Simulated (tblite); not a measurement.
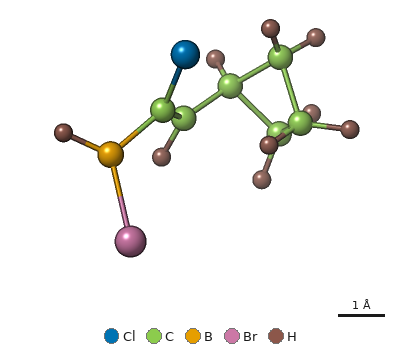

C$_{6}$H$_{9}$BBrCl, before the relaxation. A ball-and-stick model, seen from a free direction.

Theory: GFN2-xTB geometry optimisation, gas phase (tblite).

```xyz
18

Cl    1.2286   -1.8410    1.1095
C     1.5804   -0.5414   -0.0136
B     3.0376    0.0842    0.1395
Br    3.2468    1.9309    0.8774
C     0.7994   -0.0575   -0.9207
C    -0.5611   -0.4045   -1.3128
C    -1.4423   -0.9514   -0.2351
C    -1.3864    0.4672    0.3575
C    -1.4012    0.8795   -1.1288
H     3.9260   -0.6080   -0.1247
H     1.2581    0.7777   -1.5293
H    -0.7122   -0.8713   -2.3006
H    -1.1082   -1.7635    0.4054
H    -2.4939   -1.0904   -0.6297
H    -2.2905    0.7829    0.9130
H    -0.4101    0.6774    0.7732
H    -0.8739    1.8131   -1.3394
H    -2.4060    0.7223   -1.5820
```

Question: Predict the outcome.

Answer: The largest move after the best rigid fit is that of Cl1, 2.96 Å. By element the largest moves are Cl 2.96 Å, H 2.54 Å, C 1.21 Å, Br 0.86 Å, B 0.63 Å. Near-neighbour distances that change, for instance: B3–Br4 2.000 → 1.861 Å, C2–B3 1.593 → 1.538 Å, C2–C5 1.291 → 1.346 Å, C6–C7 1.496 → 1.547 Å. Among the angles between lasting bonds that change: C8–C7–H14 106.3° → 116.3°, H17–C9–H18 118.5° → 109.0°, C5–C6–C9 106.1° → 115.4°. Among other motions, torsion angles change about C5–C6 by about 110°, C2–B3 by about 70°, C6–C7 by about 55°. The energy falls by 1.552 eV in 203 geometry steps. The run took 1.7 s on 1 thread of Arm Neoverse V2 (shared host).

The structure at the end:

```xyz
18

Cl    1.9517   -1.9687   -1.7629
C     2.0585   -0.6194   -0.6446
B     3.4764   -0.2220   -0.2012
Br    3.7112    1.2131    0.9605
C     0.9188   -0.0224   -0.2499
C    -0.4609   -0.3550   -0.6476
C    -1.4901   -0.4593    0.5030
C    -2.4287    0.4909   -0.2517
C    -1.2885    0.8223   -1.2225
H     4.4263   -0.7947   -0.5720
H     1.0054    0.8104    0.4392
H    -0.4808   -1.2268   -1.3003
H    -1.1162   -0.0392    1.4346
H    -1.8680   -1.4610    0.6920
H    -3.2573   -0.0254   -0.7315
H    -2.8200    1.3271    0.3230
H    -0.8283    1.7888   -1.0270
H    -1.5184    0.7474   -2.2823
```

The end point in the same view:

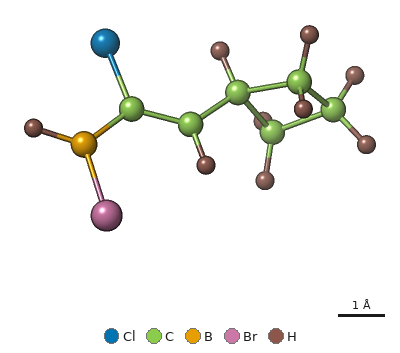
